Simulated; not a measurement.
# 5 HF + 6 CH3Cl in a periodic box: molecular dynamics, part 2 of 3

The plan is to see how the packed molecules move, order and perhaps react. The start is relaxed first. Runs: 250 steps of 0.5 fs under a Langevin thermostat at 350 K; 370 steps of 0.5 fs at constant energy, with velocities drawn for 350 K. The molecules were packed at random to 0.927 g/cm³.

DFT PBE, plane waves, PAW, scalar-relativistic, no spin polarisation. Earlier steps stand in the parts before.

## 4. Run 1

250 steps of 0.5 fs under a Langevin thermostat at 350 K, from the relaxed start.

input.yaml

```yaml
accuracy: low
crystal:
  lattice:
    - [8.971101, 0.0, 0.0]
    - [0.0, 8.971101, 0.0]
    - [0.0, 0.0, 8.971101]
  atoms:
    - { symbol: F, position: [0.31907105, 0.85965518, 0.92997571] }
    - { symbol: H, position: [0.42260608, 0.86848056, 0.90334021] }
    - { symbol: F, position: [0.34536065, 0.16895308, 0.97174869] }
    - { symbol: H, position: [0.31471805, 0.06871565, 0.97324082] }
    - { symbol: F, position: [0.05828154, 0.89599101, 0.6230223] }
    - { symbol: H, position: [0.07436569, 0.87434013, 0.52141908] }
    - { symbol: F, position: [0.40239959, 0.98334562, 0.37816252] }
    - { symbol: H, position: [0.47958586, 0.90996188, 0.37096517] }
    - { symbol: F, position: [0.87970895, 0.32966204, 0.71460456] }
    - { symbol: H, position: [0.92837634, 0.34794708, 0.80706894] }
    - { symbol: C, position: [0.95356237, 0.78866994, 0.10669608] }
    - { symbol: Cl, position: [1.08992384, 0.81789246, 0.25156492] }
    - { symbol: H, position: [0.86327409, 0.86890537, 0.12207403] }
    - { symbol: H, position: [1.00982692, 0.80749785, -8.904e-05] }
    - { symbol: H, position: [0.91198156, 0.6743645, 0.11542122] }
    - { symbol: C, position: [0.63619787, 0.93005321, 0.67524561] }
    - { symbol: Cl, position: [0.63364694, 0.94898955, 0.8752294] }
    - { symbol: H, position: [0.64910344, 1.04205371, 0.62885566] }
    - { symbol: H, position: [0.73069593, 0.85865975, 0.64673019] }
    - { symbol: H, position: [0.53028005, 0.879858, 0.6417017] }
    - { symbol: C, position: [0.19235287, 0.46742651, 0.02357903] }
    - { symbol: Cl, position: [0.0091165, 0.38417391, 0.02695339] }
    - { symbol: H, position: [0.26079341, 0.40595345, 0.10352017] }
    - { symbol: H, position: [0.23769966, 0.45680328, -0.08877012] }
    - { symbol: H, position: [0.17988501, 0.58437188, 0.05545327] }
    - { symbol: C, position: [0.52474463, 0.67554472, 0.18058141] }
    - { symbol: Cl, position: [0.61587837, 0.72198717, 0.35378276] }
    - { symbol: H, position: [0.56972991, 0.74893278, 0.09433268] }
    - { symbol: H, position: [0.55041414, 0.55872354, 0.15561026] }
    - { symbol: H, position: [0.40515818, 0.69441726, 0.19545622] }
    - { symbol: C, position: [0.49052321, 0.36892233, 0.60031223] }
    - { symbol: Cl, position: [0.42655355, 0.53630191, 0.69081064] }
    - { symbol: H, position: [0.51097779, 0.39473446, 0.48302726] }
    - { symbol: H, position: [0.5939402, 0.3340105, 0.65489033] }
    - { symbol: H, position: [0.40332252, 0.28443551, 0.61130229] }
    - { symbol: C, position: [0.83330696, 0.14638341, 0.29095621] }
    - { symbol: Cl, position: [0.68051765, 0.26118901, 0.23009237] }
    - { symbol: H, position: [0.7867534, 0.04479409, 0.33982918] }
    - { symbol: H, position: [0.90168489, 0.11976446, 0.19311762] }
    - { symbol: H, position: [0.8993703, 0.20804656, 0.37356084] }
basis:
  ecutwfc: 420.0
kpoints:
  mp_grid: { grid: [1, 1, 1] }
hamiltonian:
  xc: pbe
scf:
  occupations: { method: fermi_dirac, width: 0.02 }
  lower_state_search: "off"
md:
  timestep: 0.5
  n_steps: 250
  ensemble: nvt_langevin
  temperature: 350.0
  initial_velocities: maxwell_boltzmann
  seed: 803058
  friction: 0.02
```

On the command line:

```
$ dft run input.yaml --threads 1 --pin off --max-ram 3072MiB --backend cpu --events-out ev --progress --plain --runs-dir out
```

Output, shortened:

```text
Warning: md: disabling space-group detection — thermal motion breaks the input geometry's symmetry, so no spatial operation reduces the k-mesh or symmetrises the density; time reversal is kept, so that k and −k are solved as one point where they differ and the mesh holds both, and exact [...]
Warning: RAYON_NUM_THREADS=1 ignored (pool sized by the plan → 1); use --threads N
[...]
Pseudopotentials: kind: paw
Pseudopotential: F, paw, valence charge 7, recommended cutoff 420 eV (normal), F.paw
Pseudopotential: H, paw, valence charge 1, recommended cutoff 420 eV (normal), H.paw
[...]
md step     2: t =     1.00 fs  T =   334.7 K  F+E_penalty+E_count = -12397.87861131 eV  E_kin = 1.730534 eV  (7 SCF iters)
[...]
md step     4: t =     2.00 fs  T =   284.0 K  F+E_penalty+E_count = -12397.66632279 eV  E_kin = 1.468136 eV  (7 SCF iters)
[...]
md step     6: t =     3.00 fs  T =   275.7 K  F+E_penalty+E_count = -12397.53784222 eV  E_kin = 1.425505 eV  (6 SCF iters)
md step     7: t =     3.50 fs  T =   279.2 K  F+E_penalty+E_count = -12397.53929291 eV  E_kin = 1.443544 eV  (6 SCF iters)
md step     8: t =     4.00 fs  T =   280.3 K  F+E_penalty+E_count = -12397.56634158 eV  E_kin = 1.449176 eV  (5 SCF iters)
```

## 5. More of the same log: dynamics from the start

Output, continued, shortened:

```text
md step     9: t =     4.50 fs  T =   293.2 K  F+E_penalty+E_count = -12397.59365848 eV  E_kin = 1.515933 eV  (6 SCF iters)
[...]
md step    25: t =    12.50 fs  T =   254.3 K  F+E_penalty+E_count = -12397.33369912 eV  E_kin = 1.314623 eV  (5 SCF iters)
[...]
md step    41: t =    20.50 fs  T =   273.4 K  F+E_penalty+E_count = -12397.33339385 eV  E_kin = 1.413373 eV  (6 SCF iters)
[...]
  atom   3  F     -0.81401712    -1.72902494    -0.49728092
  atom   4  H      0.66454771     1.89612402     0.67301710
  atom   5  F     -0.24007216    -0.27509279     0.12908174
  atom   6  H      0.20362568     0.26868330    -0.17146836
  atom   7  F      1.01650491    -1.11431330    -0.24639471
  atom   8  H     -1.45959247     1.52949497     0.36036308
[...]
--- MD trajectory: 250 steps, t = 0.0 → 125.0 fs ---
  final state: T = 299.0 K   F+E_penalty+E_count = -12396.50479380 eV   E_kin = 1.546199 eV
```

Run time: 16 min. Hardware: 1 thread of Arm Neoverse V1, shared host; peak memory 0.63 GiB.

## 6. What the atoms did

One step in 13; energies are changes from step 0; msd is the mean square displacement from the start, the centre of mass held:

```
time (fs)  T (K)  potential energy change (meV/atom)  msd H (Å²)  msd C (Å²)  msd F (Å²)  msd Cl (Å²)
      0.0    341                                 0.0       0.000       0.000       0.000        0.000
      6.5    266                                14.3       0.017       0.003       0.002        0.001
     13.0    250                                16.6       0.046       0.010       0.007        0.004
     19.5    242                                18.8       0.088       0.018       0.014        0.009
     26.0    304                                15.0       0.121       0.028       0.023        0.015
     32.5    305                                17.3       0.165       0.042       0.034        0.023
     39.0    299                                17.7       0.238       0.052       0.046        0.033
     45.5    261                                21.2       0.309       0.067       0.061        0.045
     52.0    298                                18.0       0.390       0.082       0.075        0.056
     58.5    288                                24.9       0.469       0.102       0.091        0.067
     65.0    330                                24.8       0.561       0.123       0.105        0.075
     71.5    368                                24.9       0.641       0.141       0.117        0.087
     78.0    338                                33.6       0.723       0.164       0.130        0.100
     84.5    395                                29.6       0.822       0.184       0.143        0.110
     91.0    372                                34.7       0.904       0.203       0.150        0.118
     97.5    381                                34.5       0.978       0.227       0.161        0.123
    104.0    390                                33.2       1.058       0.255       0.172        0.130
    110.5    338                                35.8       1.135       0.267       0.186        0.141
    117.0    393                                30.8       1.202       0.275       0.199        0.154
    123.5    322                                37.7       1.288       0.288       0.212        0.169
    125.0    299                                36.9       1.303       0.294       0.216        0.172
```

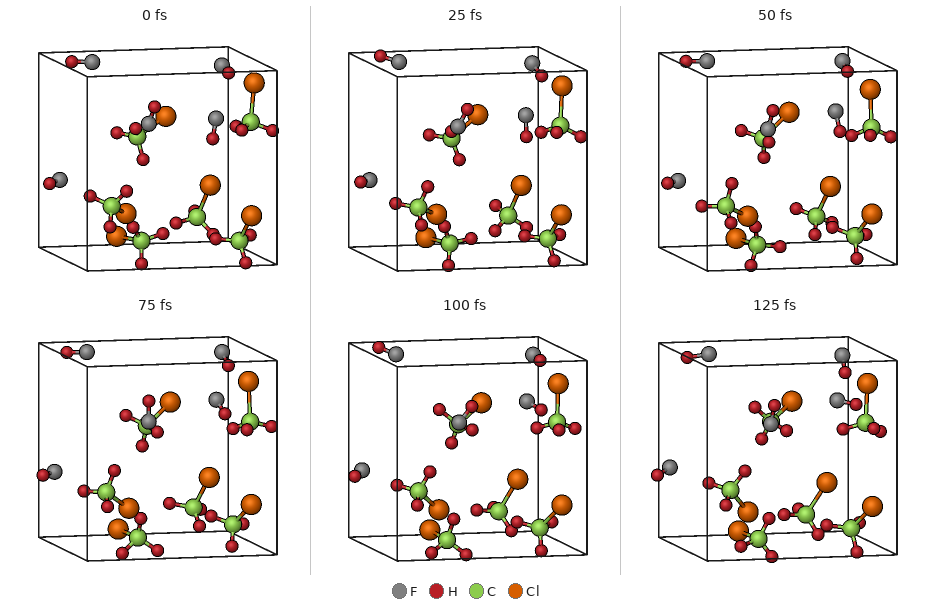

The system at six times, viewed slightly off an axis. Each atom of the cell is drawn once. Atoms are followed across the cell's faces. Sticks are the contacts of the first frame, kept unless stretched by 40 %.

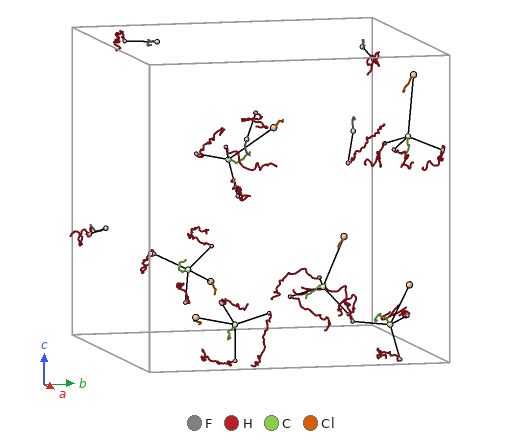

The track of every atom over the whole run, drawn from its starting place (pale balls).

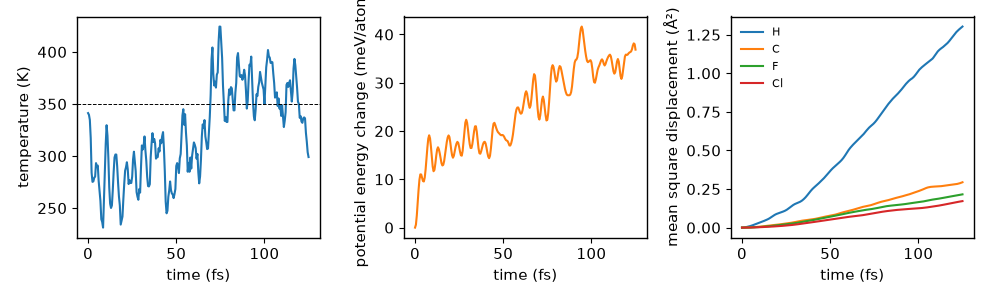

Traces against time; each panel has its own scale. The dashed line is the set temperature.

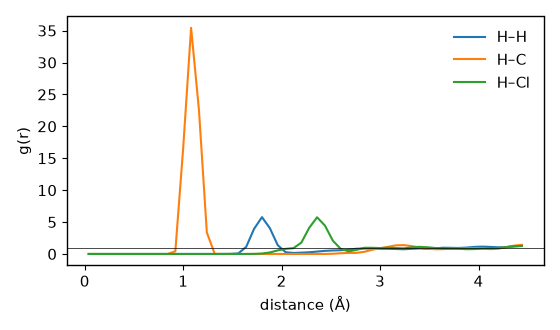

Pair distribution functions over the second half of the run, in bins of 0.08 Å, lightly smoothed, out to 4.5 Å.

First peaks of g(r) (not always the tallest), and, where a minimum follows, the mean number of second-named atoms round a first-named one up to the next minimum:

| pair | peak (Å) | height | minimum (Å) | neighbours |
| --- | --- | --- | --- | --- |
| H–H | 1.80 | 5.8 | 2.12 | 1.7 |
| H–C | 1.08 | 35.4 | 1.40 | 0.8 |
| H–Cl | 2.36 | 5.7 | 2.68 | 1.0 |

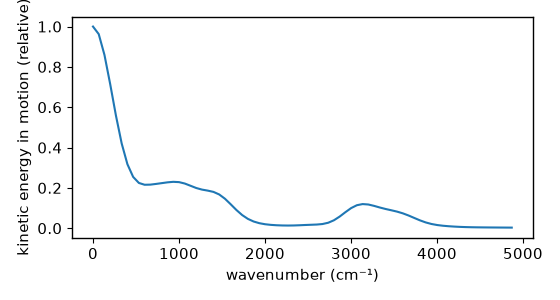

Power spectrum of the mass-weighted velocities; a run of 125 fs resolves no finer than about 530 cm⁻¹.

## 7. Snapshots as a file

Extended XYZ, with forces in eV/Å:

```xyz
40
Lattice="8.971 0.000 0.000 0.000 8.971 0.000 0.000 0.000 8.971" Properties=species:S:1:pos:R:3:forces:R:3 pbc="T T T" time_fs=62.5 T=285 dE=1.1116
F     2.963    7.691    8.552    0.904   -0.336   -1.091
H     3.741    7.648    7.932   -0.813    0.183    0.968
F     3.247    1.210    8.801    0.484    2.364    0.124
H     3.013    0.332    8.739   -0.569   -2.017   -0.027
F     0.535    8.035    5.979   -0.440   -0.161    0.615
H     1.057    8.264    5.256    0.406    0.155   -0.663
F     3.502    8.696    3.306   -0.963    0.937   -0.044
H     4.147    8.050    3.442    0.916   -0.932    0.086
F     8.187    2.849    6.138   -0.297   -0.047   -1.049
H     8.412    2.709    7.027    0.256    0.104    1.032
C     8.212    6.864    1.178   -0.791    0.937    1.706
Cl    9.589    7.402    2.317   -0.300   -0.973   -0.746
H     7.615    7.793    1.320   -0.201   -0.928   -0.582
H     8.515    6.755    0.157    0.714    0.008   -0.594
H     7.658    5.947    1.527    0.894    0.859    0.012
C     5.869    8.307    5.683    0.675   -0.176    1.140
Cl    5.689    8.281    7.522   -0.042    0.025   -0.503
H     5.767    9.351    5.384   -0.201   -0.069   -0.115
H     6.906    7.950    5.523   -0.520    0.051   -0.157
H     5.095    7.622    5.331    0.152    0.145   -0.121
C     1.675    4.036   -0.041   -0.407   -1.425   -0.713
Cl   -0.064    3.495    0.116    0.036   -0.185   -0.360
H     1.991    3.852    0.968    0.722    0.219    0.536
H     2.217    3.331   -0.749   -0.680    1.067    0.699
H     1.616    5.082   -0.311    0.379    0.198   -0.202
C     4.679    6.004    1.657   -0.513   -1.070   -0.664
Cl    5.556    6.441    3.092    0.793    0.064    1.069
H     4.017    6.842    1.512   -0.598   -0.059   -0.536
H     5.334    5.829    0.795    0.195    0.302    0.089
H     4.171    5.037    1.845   -0.111    0.547   -0.019
C     4.616    3.635    5.393    0.726    1.071   -2.030
Cl    4.014    4.932    6.417   -0.595    0.521    0.283
H     4.235    3.709    4.313    0.161   -0.250    1.606
H     5.686    3.810    5.370    0.449   -0.077   -0.263
H     4.482    2.711    5.883   -0.677   -1.273    0.407
C     7.330    1.088    2.662   -0.026   -0.337    1.036
Cl    6.378    2.366    1.931   -0.398    0.770   -0.482
H     6.660    0.205    2.614    0.633    0.187    0.345
H     8.279    0.920    2.144   -0.121    0.073   -0.231
H     7.568    1.415    3.706   -0.234   -0.475   -0.558
40
Lattice="8.971 0.000 0.000 0.000 8.971 0.000 0.000 0.000 8.971" Properties=species:S:1:pos:R:3:forces:R:3 pbc="T T T" time_fs=125.0 T=299 dE=1.4743
F     3.118    7.665    8.377   -0.393    0.156   -0.148
H     3.741    7.639    7.658    0.441   -0.151    0.093
F     3.602    1.226    8.696   -0.814   -1.729   -0.497
H     3.288    0.284    8.532    0.664    1.896    0.673
F     0.705    8.048    5.992   -0.240   -0.275    0.129
H     1.227    8.800    5.843    0.204    0.269   -0.172
F     3.415    8.400    3.495    1.016   -1.114   -0.246
H     4.051    7.647    3.240   -1.460    1.530    0.360
F     8.259    2.963    5.983    0.314   -0.060    0.401
H     8.604    3.043    6.878   -0.423    0.066   -0.312
C     8.389    6.729    1.066   -1.583   -0.308   -1.606
Cl    9.473    7.457    2.182    1.477    0.275    0.976
H     7.470    7.353    1.187    0.072   -0.978   -0.155
H     8.697    6.917    0.000    0.113   -0.279    0.798
H     8.250    5.609    1.225   -0.001    1.530    0.024
C     5.999    8.023    5.606    1.849    1.419   -0.179
Cl    5.876    8.149    7.402   -0.437    0.006   -0.184
H     5.433    8.869    5.108    0.596   -0.834    0.672
H     7.147    8.118    5.477   -1.815   -0.216   -0.359
H     5.613    7.062    5.292   -0.050   -0.329    0.052
C     1.643    4.080   -0.168   -1.293   -2.956   -0.217
Cl   -0.176    3.597   -0.015    0.872   -0.352   -0.487
H     1.756    4.550    0.775    0.815    0.370    0.801
H     2.187    3.108   -0.413   -0.403    1.203    0.841
H     1.662    4.704   -1.004    0.201    1.349   -1.205
C     4.704    5.542    1.284   -1.999   -0.822    1.403
Cl    5.269    6.384    2.807    0.437   -0.891   -0.769
H     3.598    5.472    1.410    0.410    1.074   -0.466
H     5.059    6.020    0.396    0.209    0.409   -0.424
H     4.856    4.467    1.333    1.281   -0.133    0.175
C     5.018    3.804    5.665   -1.296   -0.468    0.814
Cl    3.998    5.052    6.448   -0.248    0.164    0.343
H     4.442    3.511    4.808   -0.256   -0.615   -0.492
H     5.861    4.322    5.337    1.808    0.546   -0.402
H     5.211    2.991    6.383    0.023    0.266   -0.298
C     7.268    1.303    2.862    0.092    0.050   -0.206
Cl    6.327    2.384    1.700    0.308   -0.559    0.664
H     6.595    0.461    3.126    0.221    0.561    0.016
H     8.125    0.871    2.286   -0.444    0.555    0.507
H     7.582    1.914    3.759   -0.269   -0.623   -0.915
```

Reading of run 1. Against a set 350 K the second half averages 358 K with a spread of 29 K (in equilibrium 40 atoms would scatter by about 45 K, over a far longer run). Over the second half H atoms stand 1.0 Å (root mean square) from where they began, and the farthest move is 2.2 Å.

[end of part 2 of 3]
